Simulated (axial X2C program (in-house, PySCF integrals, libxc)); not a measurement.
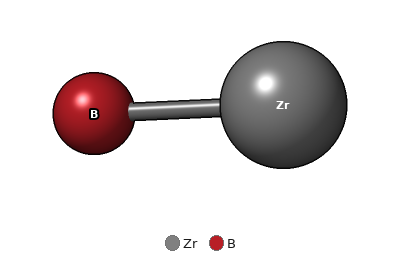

**Figure 1.** The molecule at the reference distance of 2.147 Å.

# Run report: ZrB⁺, relativistic diatomic calculation

System: ZrB⁺, single determinant with M_S = 2 and |Λ| = 0 (not the lowest found).
Method: PBE0, spin-free X2C-1e, Zr dyall-cv3z, B dyall-v3z (cores contracted) (axial X2C program (in-house, PySCF integrals, libxc)).

### The input
```
{"zs": [40, 5], "q": 1, "bas": ["dyall-cv3z", "dyall-v3z"], "levels": ["PBE0", "HF", "TPSS"], "cc": true, "r0": 2.39, "thr": -2.0, "nmax": 90, "npts": 10, "nst": 2, "ntry": 6}
```

The line is the task of a batch: nuclear charges, charge, bases, the levels to run, a first guess of the distance and further settings. This report covers PBE0 without spin-orbit coupling. The log is that of the reference distance 2.147 Å, started from orbitals converged before.

Hardware: 1 thread of Arm Neoverse V1, 24 GiB of memory available, shared host.

The run was one of a batch that the task file lists, launched with:
```bash
python <driver script> task.json out
```

### Log
```
spin-free X2C-1e  PBE0
basis functions 203  fitting functions 1000  grid points 5078
iter        total energy     max residual
   1      -3622.454880127     2.56e-05
   2      -3622.454880139     2.27e-05
   3      -3622.454880141     1.84e-05
converged
one-electron -5086.84172901  Coulomb 1533.62326568  exact exchange -29.16438008  xc functional -89.36660692  nuclear repulsion 49.29457018
```

### The points of the curve

```tsv
R (Å)	E (hartree)	dipole (D; origin at the first atom, positive when the second is positive)	highest filled (eV)	lowest empty (eV)
2.018	−3622.448915	−0.77	−10.83	−9.09
2.083	−3622.453198	−0.73	−10.84	−9.03
2.147	−3622.454880	−0.67	−10.85	−8.97
2.222	−3622.454339	−0.55	−10.83	−8.90
2.297	−3622.451817	−0.40	−10.80	−8.83
2.394	−3622.446626	−0.16	−10.74	−8.72
```

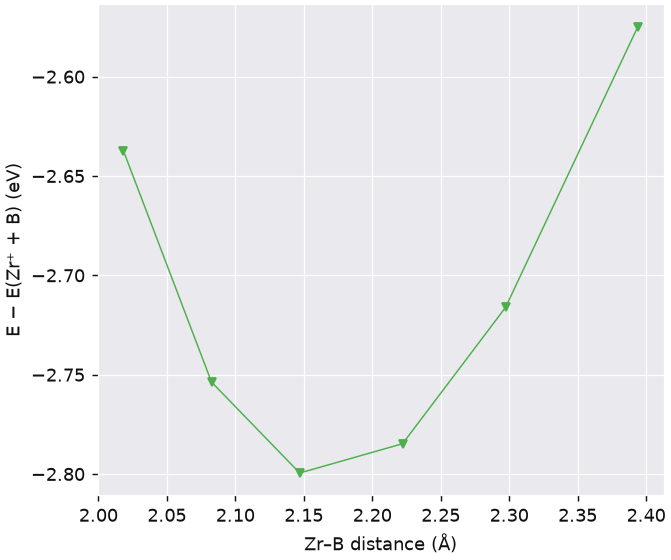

**Figure 2.** Energy at 6 bond lengths, for one set of occupations held fixed; the line joins the points. A polynomial of degree 4 through 6 points gives rₑ = 2.167 Å, ωₑ = 578.8 cm⁻¹, ωₑxₑ = 3.7 cm⁻¹ and Bₑ = 0.3661 cm⁻¹. The minimum lies 2.80 eV below Zr⁺ + B, each computed as one determinant at the same level.

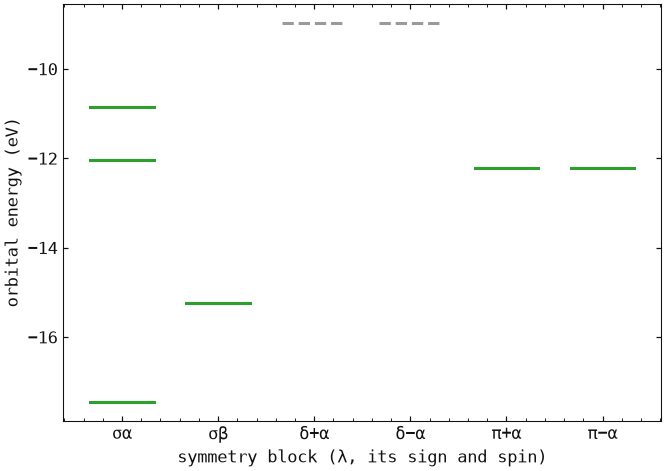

**Figure 3.** Orbital energies near the frontier at 2.15 Å, filled (solid) and empty (dashed); a label such as π−α means λ = −1 and α spin. The highest filled orbital (σα; 54 % Zr s, 21 % B p) lies at −10.85 eV, the lowest empty one (δ−α; 99 % Zr d) at −8.97 eV.

### Key numbers

```tsv
quantity	value
outcome	converged
bond length rₑ	2.167 Å
ωₑ	578.8 cm⁻¹
energy at the minimum	−3622.45497 hartree
depth below the fragments	2.80 eV
largest ⟨S²⟩ along the curve	6.01
wall time	6.8 s
peak memory	0.91 GiB
```

### Remarks

Caveats: 6 of the 10 points asked for were kept.
